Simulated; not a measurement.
# Single-point calculation, with input and output: CH$_{4}$FGaInN

The run: single-point calculation of CH$_{4}$FGaInN. Method and program: RKS r2SCAN-d3bjatm/def2-TZVP.

The geometry comes from this level: PBE0-D4/def2-TZVP.

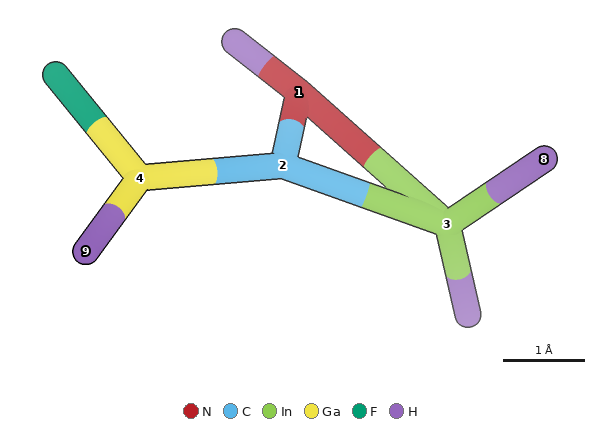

*The structure as given in the input (stick view, seen at a tilt; atoms are numbered from 1 in the order of the input). Sticks mark near contacts.*

**The input**
```yaml
crystal:
  periodic: [true, true, true]
  atoms:
    - {symbol: N, position_ang: [1.040925, 0.684297, -0.340703]}
    - {symbol: C, position_ang: [0.000232, 0.023386, -0.003490]}
    - {symbol: In, position_ang: [1.132568, -1.832906, 0.010151]}
    - {symbol: Ga, position_ang: [-1.731059, 0.963808, 0.256231]}
    - {symbol: F, position_ang: [-1.452711, 2.684833, -0.060416]}
    - {symbol: H, position_ang: [0.921545, 1.696073, -0.463331]}
    - {symbol: H, position_ang: [1.297382, -2.621705, -1.505835]}
    - {symbol: H, position_ang: [1.981703, -2.182812, 1.460704]}
    - {symbol: H, position_ang: [-3.190595, 0.585025, 0.646699]}
basis:
  gaussian: {orbitals: def2-TZVP}
hamiltonian: {xc: {name: r2SCAN}, dispersion: d3bjatm}
output: {forces: true}
```

Machine: 4 threads of Arm Neoverse V1, 23 GiB of memory available, shared host.

Command:
```bash
dft run in.yaml --threads 4 --pin off --events-out ev --progress --plain --max-ram 10444MiB
```

**Log**
```
Error: YAML parse error: error: line 2 column 3: crystal: missing field `lattice` (a structure is typed as `lattice` and `atoms`, a molecule's as `atoms` in Å alone, or read from a run's directory, `checkpoint`)
 --> <input>:2:3
  |
1 | crystal:
2 |   periodic: [true, true, true]
  |   ^ crystal: missing field `lattice` (a structure is typed as `lattice` and `atoms`, a molecule's as `atoms` in Å alone, or read from a run's directory, `checkpoint`)
3 |   atoms:
4 |     - {symbol: N, position_ang: [1.040925, 0.684297, -0.340703]}
  |
```

**Outcome**

- outcome: refused by the program

A setting was made wrong on purpose: periodic. The program refused the input: “YAML parse error: error: line 2 column 3: crystal: missing field `lattice` (a structure is typed as `lattice` and `atoms`, a molecule's as `atoms` in Å alone, or read from a run's directory, `checkpoint`) --> <input>:2:3 | 1 | crystal: 2 | periodic: [true, true, true] | ^ crystal: missing field `lattice` (a structure …”

Cost: the run behind this (9 atoms in its input) lasted 0.05 s of wall time on 4 threads of Arm Neoverse V1. The machine was shared with other jobs. The program was a development build.
